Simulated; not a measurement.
Nudged elastic band of CHFSSi

System: CHFSSi.
Method: RKS PBE-D4/cc-pVDZ.

It belongs to a series of runs on one base structure; here: band between the two ends. Figures and captions count atoms from 1; the log counts them from 0 in places.

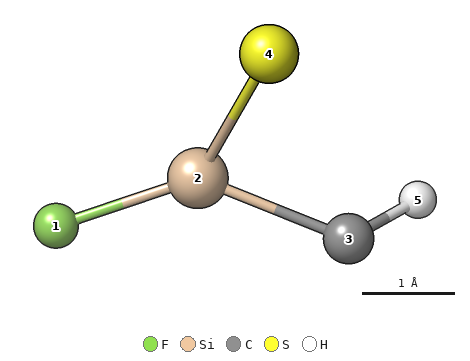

**Figure 1.** The input geometry (ball-and-stick view, seen at a tilt; atoms are numbered from 1 in the order of the input). Bond lengths as drawn: C–H 1.12 Å, C–Si 1.77 Å, F–Si 1.65 Å and S–Si 2.03 Å.

Input
```yaml
crystal:
  periodic: [false, false, false]
  atoms:
    - { symbol: F, position_ang: [-0.363054, -1.703792, 1.473543] }
    - { symbol: Si, position_ang: [-0.169235, -0.566985, 0.300002] }
    - { symbol: C, position_ang: [0.656472, 0.979105, 0.045391] }
    - { symbol: S, position_ang: [-1.485711, 0.263028, -0.999049] }
    - { symbol: H, position_ang: [1.361538, 1.028643, -0.819877] }
basis:
  gaussian: { orbitals: cc-pVDZ }
hamiltonian:
  xc: pbe
  dispersion: d4
neb:
  order_check: false
  images: 5
  f_tol: 0.03
  max_iterations: 60
  final_atoms:
    - { symbol: F, position_ang: [-0.35847704, -1.96709936, 1.14261337] }
    - { symbol: Si, position_ang: [-0.07016095, -0.3498928, 0.91657577] }
    - { symbol: C, position_ang: [0.07671478, 1.41662868, 0.77456459] }
    - { symbol: S, position_ang: [-0.43888148, 0.52877074, -1.11125251] }
    - { symbol: H, position_ang: [0.79081469, 0.37159174, -1.72249122] }
  initial_path:
    images:
      - { positions_ang: [[-0.363054, -1.703792, 1.473543], [-0.169235, -0.566985, 0.300002], [0.656472, 0.979105, 0.045391], [-1.485711, 0.263028, -0.999049], [1.361538, 1.028643, -0.819877]] }
      - { positions_ang: [[-0.44853499, -1.76046749, 1.44829317], [-0.12860995, -0.56769178, 0.42566176], [0.66975382, 0.98976727, 0.13232423], [-1.24228229, 0.30151718, -1.00868379], [1.14968342, 1.03687383, -0.99758538]] }
      - { positions_ang: [[-0.53401598, -1.81714298, 1.42304334], [-0.0879849, -0.56839857, 0.55132152], [0.68303563, 1.00042953, 0.21925747], [-0.99885358, 0.34000635, -1.01831857], [0.93782883, 1.04510467, -1.17529376]] }
      - { positions_ang: [[-0.61949697, -1.87381847, 1.39779351], [-0.04735986, -0.56910535, 0.67698129], [0.69631745, 1.0110918, 0.3061907], [-0.75542487, 0.37849553, -1.02795336], [0.72597425, 1.0533355, -1.35300214]] }
      - { positions_ang: [[-0.53249033, -1.9049121, 1.31273347], [-0.05496022, -0.4960345, 0.75684611], [0.48978323, 1.14627076, 0.46231533], [-0.64991041, 0.42858726, -1.05571974], [0.74758773, 0.82608758, -1.47616517]] }
      - { positions_ang: [[-0.44548368, -1.93600573, 1.22767342], [-0.06256058, -0.42296365, 0.83671094], [0.283249, 1.28144972, 0.61843996], [-0.54439595, 0.478679, -1.08348612], [0.76920121, 0.59883966, -1.59932819]] }
      - { positions_ang: [[-0.35847704, -1.96709936, 1.14261337], [-0.07016095, -0.3498928, 0.91657577], [0.07671478, 1.41662868, 0.77456459], [-0.43888148, 0.52877074, -1.11125251], [0.79081469, 0.37159174, -1.72249122]] }
```

Machine: 1 thread of Arm Neoverse V1, 24 GiB of memory available, shared host.

Launched with:
```bash
dft run input.yaml --threads 1 --pin off --max-ram 2048MiB --backend cpu --events-out ev --progress --plain --runs-dir out
```

Output
```
Engine: dft, aarch64-unknown-linux-gnu
Functional definition: PBE
  parameter kappa = 0.804
  parameter beta = 0.06672455060314922
  exchange = pbe_x(kappa = kappa, mu = beta*pi^2/3)
  correlation = pbe_c(beta = beta)
863 factors; their error is unknown
mean field evaluation 1: about -22458.2689 eV, gradient 6.2e1 eV
mean field evaluation 2: about -22402.9678 eV, gradient 1.1e2 eV
mean field evaluation 4: about -22467.8267 eV, gradient 1.8e1 eV
mean field evaluation 8: about -22468.7631 eV, gradient 2.0e-1 eV
mean field evaluation 16: about -22468.7301 eV, gradient 4.2e-4 eV
mean field -22468.73010509 eV, -825.7106015097 hartree, gradient 4.6e-5 eV, S^2 0.000000; 0 other end points of the search recorded, 0 dependent functions left out
the calculation of the forces begins
reference -22468.73013340 eV, -825.7106025501 hartree; 23, 23 occupied and 46, 46 virtual orbitals, 863 factors
863 factors; their error is unknown
mean field evaluation 32: about -22467.2122 eV, gradient 2.5e-2 eV
mean field -22467.21221668 eV, -825.6548201396 hartree, gradient 5.5e-5 eV, S^2 0.000000; 0 other end points of the search recorded, 0 dependent functions left out
[... from here on the field's lines of each further geometry are left out, up to the last ...]
NEB iter   1: max|band force component| = 4.706e0 eV/Å  barrier→ = 3.6784 eV  barrier← = 2.1608 eV  Δτ_max = 0.2000 Å  (317 SCF iters)
NEB iter   2: max|band force component| = 1.755e0 eV/Å  barrier→ = 2.5327 eV  barrier← = 1.0152 eV  Δτ_max = 0.2000 Å  (171 SCF iters)
NEB iter   3: max|band force component| = 1.984e0 eV/Å  barrier→ = 2.2630 eV  barrier← = 0.7454 eV  Δτ_max = 0.0650 Å  (169 SCF iters)
NEB iter   4: max|band force component| = 6.590e-1 eV/Å  barrier→ = 2.1472 eV  barrier← = 0.6296 eV  CI = image 3  Δτ_max = 0.0998 Å  (156 SCF iters)
NEB iter   5: max|band force component| = 3.674e-1 eV/Å  barrier→ = 2.1813 eV  barrier← = 0.6638 eV  CI = image 3  Δτ_max = 0.0572 Å  (154 SCF iters)
NEB iter   6: max|band force component| = 2.247e-1 eV/Å  barrier→ = 2.1586 eV  barrier← = 0.6410 eV  CI = image 3  Δτ_max = 0.0337 Å  (157 SCF iters)
NEB iter   7: max|band force component| = 1.249e-1 eV/Å  barrier→ = 2.1556 eV  barrier← = 0.6380 eV  CI = image 3  Δτ_max = 0.0224 Å  (156 SCF iters)
NEB iter   8: max|band force component| = 1.022e-1 eV/Å  barrier→ = 2.1545 eV  barrier← = 0.6369 eV  CI = image 3  Δτ_max = 0.0163 Å  (158 SCF iters)
NEB iter   9: max|band force component| = 5.589e-2 eV/Å  barrier→ = 2.1543 eV  barrier← = 0.6367 eV  CI = image 3  Δτ_max = 0.0136 Å  (154 SCF iters)
NEB iter  10: max|band force component| = 3.193e-2 eV/Å  barrier→ = 2.1543 eV  barrier← = 0.6367 eV  CI = image 3  Δτ_max = 0.0063 Å  (140 SCF iters)
the calculation of the forces begins
reference -22467.01016267 eV, -825.6473947919 hartree; 23, 23 occupied and 46, 46 virtual orbitals, 863 factors
863 factors; their error is unknown
mean field evaluation 608: about -22466.6030 eV, gradient 1.3e-1 eV
mean field -22466.56948379 eV, -825.6312001416 hartree, gradient 1.6e-5 eV, S^2 0.000000; 1 other end points of the search recorded, 0 dependent functions left out
the calculation of the forces begins
reference -22466.56951176 eV, -825.6312011693 hartree; 23, 23 occupied and 46, 46 virtual orbitals, 863 factors
NEB iter  11: max|band force component| = 8.783e-3 eV/Å  barrier→ = 2.1542 eV  barrier← = 0.6367 eV  CI = image 3  Δτ_max = 0.0000 Å  (289 SCF iters)
```

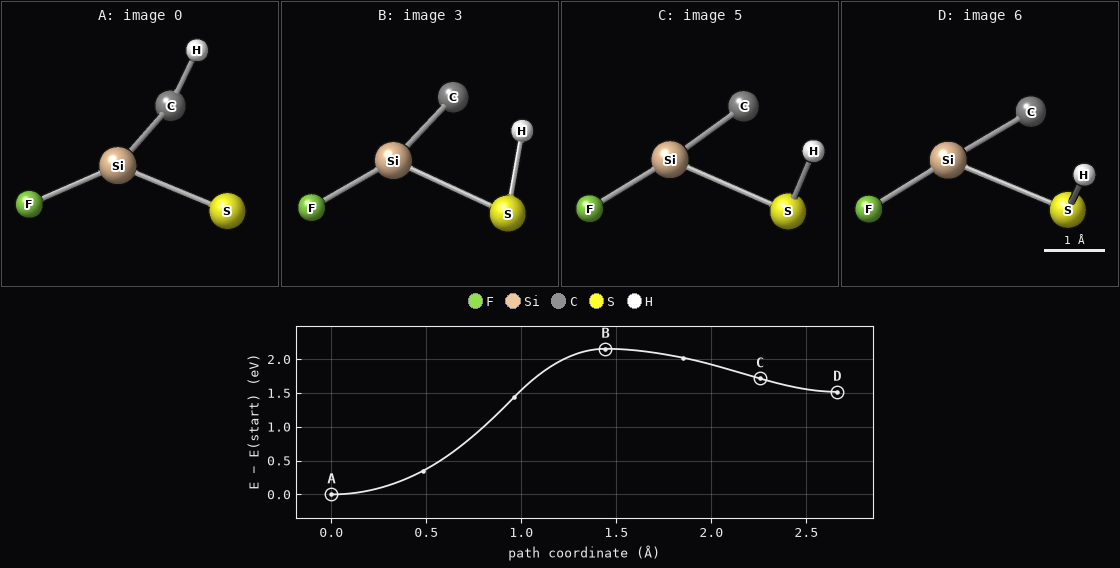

**Figure 2.** Images of the last band (counted from 0; ball-and-stick, seen at a tilt) above the energy along the path; the line is a cubic interpolation that uses the forces. The highest image is number 3, 2.154 eV above the start and 0.637 eV above the end (the climbing image); the end lies 1.518 eV above the start. The path is 2.66 Å long. The band converged in 11 iterations.

```
Total energy: -22466.70959770 eV, -825.6363492329 hartree
Atom 0 at    -0.615887    -1.791989     1.304158 Å, force     0.000872    -0.000674    -0.000429 eV/Å
Atom 1 at     0.048660    -0.463372     0.585551 Å, force    -0.001991     0.002069     0.000371 eV/Å
Atom 2 at     0.912865     1.096664     0.548260 Å, force    -0.001352    -0.001840    -0.002504 eV/Å
Atom 3 at    -0.840917     0.315228    -1.248001 Å, force    -0.003749    -0.002160     0.002066 eV/Å
Atom 4 at     0.495289     0.843468    -1.189959 Å, force     0.006221     0.002605     0.000497 eV/Å
Dipole moment:    -0.031975    -0.259114    -0.053077 e Å
this run last wrote the band of iteration 11 to [file]
```

The last band as extended XYZ (Å, eV, eV/Å)
```
5
Properties=species:S:1:pos:R:3:forces:R:3 image=0 energy=-22468.86382
F    -0.3631   -1.7038    1.4735    0.0020   0.0047   0.0038
Si   -0.1692   -0.5670    0.3000    0.0128  -0.0098   0.0032
C     0.6565    0.9791    0.0454    0.0060  -0.0053  -0.0089
S    -1.4857    0.2630   -0.9990   -0.0046   0.0117  -0.0105
H     1.3615    1.0286   -0.8199   -0.0162  -0.0012   0.0124
5
Properties=species:S:1:pos:R:3:forces:R:3 image=1 energy=-22468.51716
F    -0.4707   -1.7254    1.4316    0.1813   0.0458   0.1359
Si   -0.0498   -0.5508    0.3612   -0.2570  -0.1397  -0.2975
C     0.7629    1.0466    0.1641   -0.4642  -0.0334  -0.2818
S    -1.2754    0.2755   -1.0352   -0.5693  -0.0663   0.2324
H     1.0331    0.9541   -0.9217    1.1093   0.1936   0.2110
5
Properties=species:S:1:pos:R:3:forces:R:3 image=2 energy=-22467.42647
F    -0.5543   -1.7454    1.3730    0.1632   0.2030   0.2063
Si    0.0264   -0.5042    0.4616   -0.3020  -0.2481  -0.7750
C     0.8921    1.0672    0.2820   -0.5199  -0.0408  -1.3513
S    -1.0610    0.2843   -1.1485   -0.9917  -0.3462   0.2949
H     0.6969    0.8981   -0.9680    1.6504   0.4321   1.6251
5
Properties=species:S:1:pos:R:3:forces:R:3 image=3 energy=-22466.70957
F    -0.6159   -1.7920    1.3042    0.0009  -0.0007  -0.0004
Si    0.0487   -0.4634    0.5856   -0.0020   0.0021   0.0004
C     0.9129    1.0967    0.5483   -0.0014  -0.0018  -0.0025
S    -0.8409    0.3152   -1.2480   -0.0037  -0.0022   0.0021
H     0.4953    0.8435   -1.1900    0.0062   0.0026   0.0005
5
Properties=species:S:1:pos:R:3:forces:R:3 image=4 energy=-22466.84068
F    -0.5651   -1.8686    1.2414    0.0288  -0.0726  -0.0619
Si    0.0221   -0.4165    0.7084   -0.0013   0.0301   0.1438
C     0.6240    1.2503    0.7483   -0.1191   0.0626   0.1888
S    -0.6830    0.3022   -1.2643    0.0232   0.1664   0.1359
H     0.6020    0.7325   -1.4337    0.0684  -0.1864  -0.4066
5
Properties=species:S:1:pos:R:3:forces:R:3 image=5 energy=-22467.14874
F    -0.4805   -1.9331    1.2192    0.0657  -0.1111  -0.0605
Si   -0.0123   -0.3969    0.8178   -0.0093  -0.0121   0.1982
C     0.3070    1.3410    0.7778   -0.2703   0.0465   0.0416
S    -0.5446    0.3961   -1.1956    0.0827   0.3915   0.2803
H     0.7305    0.5930   -1.6192    0.1312  -0.3148  -0.4596
5
Properties=species:S:1:pos:R:3:forces:R:3 image=6 energy=-22467.34624
F    -0.3585   -1.9671    1.1426    0.0029   0.0051  -0.0005
Si   -0.0702   -0.3499    0.9166   -0.0031  -0.0105   0.0036
C     0.0767    1.4166    0.7746    0.0009   0.0029  -0.0015
S    -0.4389    0.5288   -1.1113   -0.0009   0.0040  -0.0028
H     0.7908    0.3716   -1.7225    0.0001  -0.0015   0.0012
```

Key numbers

```tsv
quantity	value
outcome	converged
highest image above the start	2.154 eV
highest image above the end	0.637 eV
wall time	1.7 min
peak memory	0.13 GiB
```

Whether the highest image is a saddle point, and of what order, was not checked.
